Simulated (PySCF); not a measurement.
## Excited-state calculation, with input and output: C₆H₁₄Si

C₆H₁₄Si, computed with TDDFT PBE0/def2-SVPD, vertical, gas phase, core orbitals frozen in the response (PySCF 2.14.0).

The geometry comes from this level: GFN2-xTB.

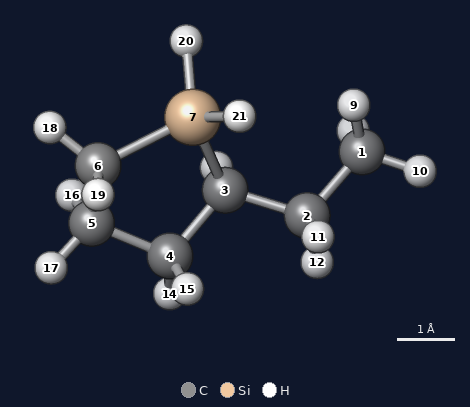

Figure 1. The structure (ball-and-stick view, seen at a tilt; atoms are numbered from 1 in the order of the input). Bond lengths as drawn: C–C 1.52 to 1.53 Å, C–H 1.09 to 1.10 Å, C–Si 1.91 Å and H–Si 1.47 Å.

Results in brief:

- outcome: converged
- total energy: −525.907122 hartree
- HOMO: −7.71 eV
- LUMO: 0.60 eV
- dipole moment: 0.61 D
- mean polarisability: 95.83 a.u.
- lowest singlet excitation: 7.17 eV
- hardware: 1 CPU thread, shared host
- wall time: 38 s
- peak memory: 1.1 GiB

Input file:
```
{"job": {"kind": "uv", "xc": "PBE0", "basis": "def2-SVPD", "nstates": 6, "ntriplets": 2}, "charge": 0, "multiplicity": 1}
C      2.686950     0.632990    -0.315767
C      1.720069    -0.192712     0.521412
C      0.349727    -0.313002    -0.137443
C     -0.587246    -1.240598     0.646251
C     -2.011934    -1.013332     0.150634
C     -2.297783     0.489629     0.206929
Si    -0.652039     1.308636    -0.294940
H      2.832207     0.176320    -1.292449
H      2.295781     1.637266    -0.464467
H      3.654877     0.706902     0.175147
H      1.609517     0.268539     1.505870
H      2.140305    -1.191912     0.674201
H      0.495344    -0.745940    -1.133381
H     -0.294226    -2.287684     0.536343
H     -0.533789    -0.989358     1.708907
H     -2.088375    -1.359984    -0.882808
H     -2.730383    -1.581007     0.746322
H     -3.143393     0.751054    -0.425865
H     -2.569768     0.771438     1.224712
H     -0.650077     1.850354    -1.657000
H     -0.234685     2.339343     0.661624
```

The first line tells a small driver script what to run in PySCF; the rest is the geometry in Å.

Launch command:
```bash
OMP_NUM_THREADS=1 python <driver script> task.json out
```

Output:
```
coarse grid: 16824 points
cycle   1  E = -525.7754812143  dE =  5.091e-01  |g| = 4.563e-01  |ddm| = 6.299e+00
cycle   2  E = -525.7474054805  dE =  2.808e-02  |g| = 5.637e-01  |ddm| = 1.571e+00
cycle   3  E = -525.8345524242  dE = -8.715e-02  |g| = 4.606e-02  |ddm| = 8.740e-01
cycle   4  E = -525.8349682605  dE = -4.158e-04  |g| = 2.501e-02  |ddm| = 1.596e-01
cycle   5  E = -525.8351251137  dE = -1.569e-04  |g| = 4.322e-03  |ddm| = 4.876e-02
cycle   6  E = -525.8351296526  dE = -4.539e-06  |g| = 8.807e-04  |ddm| = 1.087e-02
final grid: 154384 points
cycle   7  E = -525.9070987261  dE = -5.482e-05  |g| = 9.238e-03  |ddm| = 1.677e-01
cycle   8  E = -525.9070857675  dE =  1.296e-05  |g| = 1.155e-02  |ddm| = 3.189e-02
cycle   9  E = -525.9071217854  dE = -3.602e-05  |g| = 6.833e-04  |ddm| = 1.800e-02
cycle  10  E = -525.9071218980  dE = -1.126e-07  |g| = 2.270e-04  |ddm| = 1.736e-03
cycle  11  E = -525.9071219107  dE = -1.268e-08  |g| = 3.867e-05  |ddm| = 4.520e-04
cycle  12  E = -525.9071219110  dE = -3.749e-10  |g| = 1.242e-05  |ddm| = 1.204e-04
```

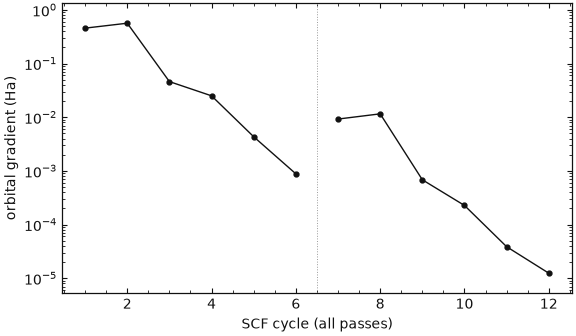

Figure 2. Convergence of the self-consistent field: orbital gradient against the SCF cycle. The dotted line marks the change from a coarse to the final integration grid. The first 6 cycles use a coarse grid, the final grid takes over at cycle 7, and the field converges after 12 cycles in all.

```
converged SCF energy = -525.9071219110

Static polarisability (au): isotropic 95.833, principal 82.176 97.729 107.594

Singlet excitations
state   eV       nm        f      main configurations
  1   7.1700    172.9   0.00549   H->L 0.95
  2   7.3220    169.3   0.03283   H->L+1 0.94
  3   7.8334    158.3   0.03566   H->L+2 0.51, H-1->L+1 0.39
  4   7.8532    157.9   0.05598   H-1->L 0.85
  5   7.9614    155.7   0.00523   H->L+3 0.52, H->L+4 0.30, H-1->L 0.09
  6   8.0393    154.2   0.14911   H-1->L+1 0.43, H->L+2 0.34, H->L+3 0.09

Triplet excitations (Tamm-Dancoff, eV): 6.7301 6.9568
```

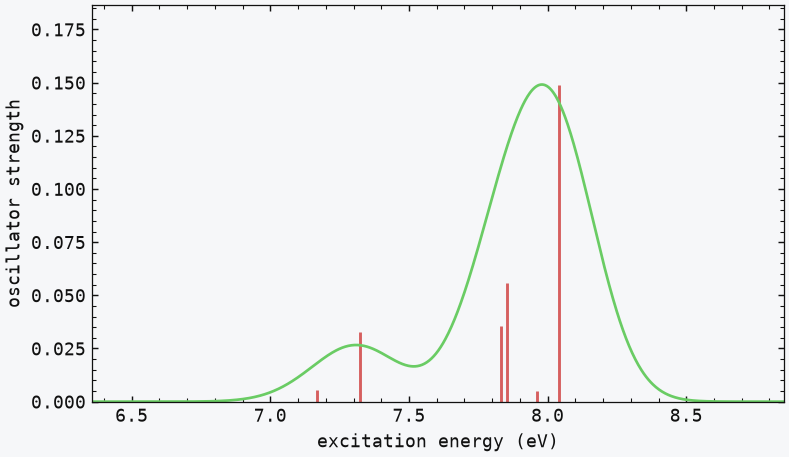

Figure 3. Computed excitations as sticks (degenerate states added up, dark ones marked on the axis), with a Gaussian envelope of 0.35 eV full width at half maximum, scaled to the tallest. Of the 6 states the lowest lies at 7.17 eV (f = 0.005); the strongest line is at 8.04 eV, or 154 nm (f = 0.149).

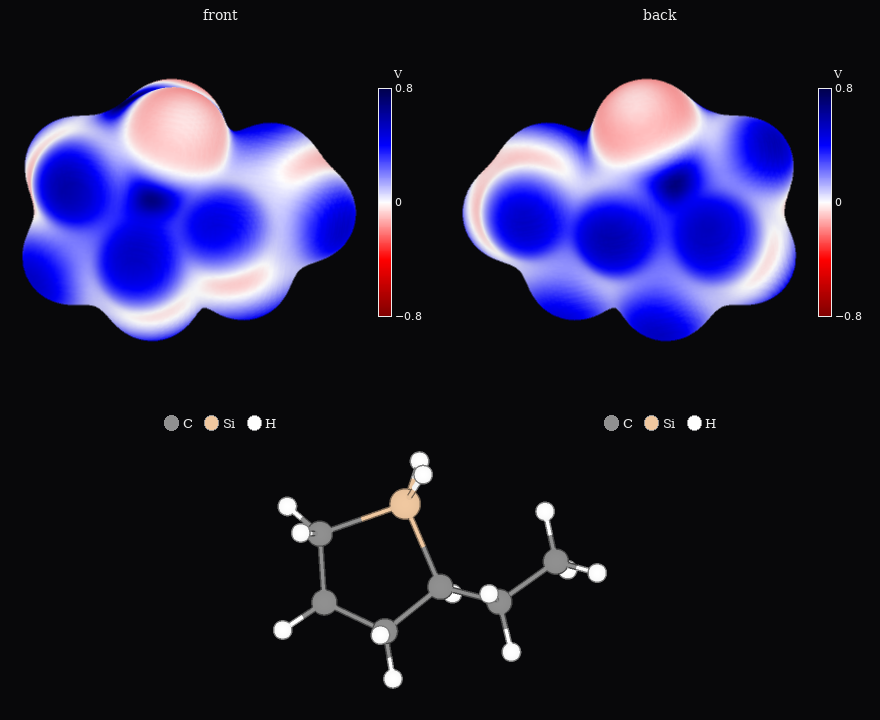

Figure 4. The electrostatic potential painted on the density surface at 0.002 e/bohr³, seen face on and from behind; red is negative and blue positive. The bare structure is drawn below in the same view. A positive charge is drawn to the negative regions and a negative charge to the positive ones. Its dipole moment is 0.61 D.

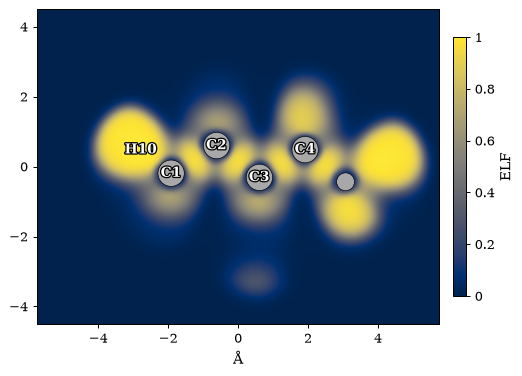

Figure 5. ELF on the plane of atoms C1, C2 and C3. Grey discs, where drawn, cover atomic cores. The section cuts through C and H sites. C–C (1.52 Å): the ELF peaks at about 0.95 between the atoms, as expected for localised, shared-pair bonding.

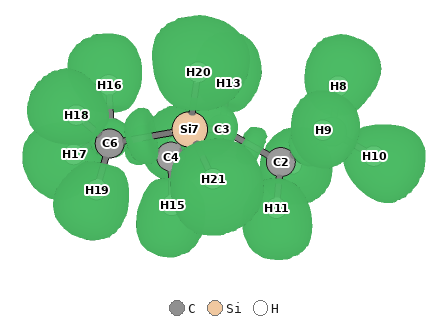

Figure 6. Isosurface of the ELF at 0.8 (green), seen from the side. Core shells and regions of very low density are left out. Values along some short contacts: C–C (1.52 Å): the ELF peaks at about 0.95 between the atoms, which marks a covalent bond. C–Si (1.91 Å): the ELF peaks at about 0.95 between the atoms, which marks a shared electron pair.

Hardware used: one thread of Intel Xeon 6975P-C. The machine was shared with other jobs.
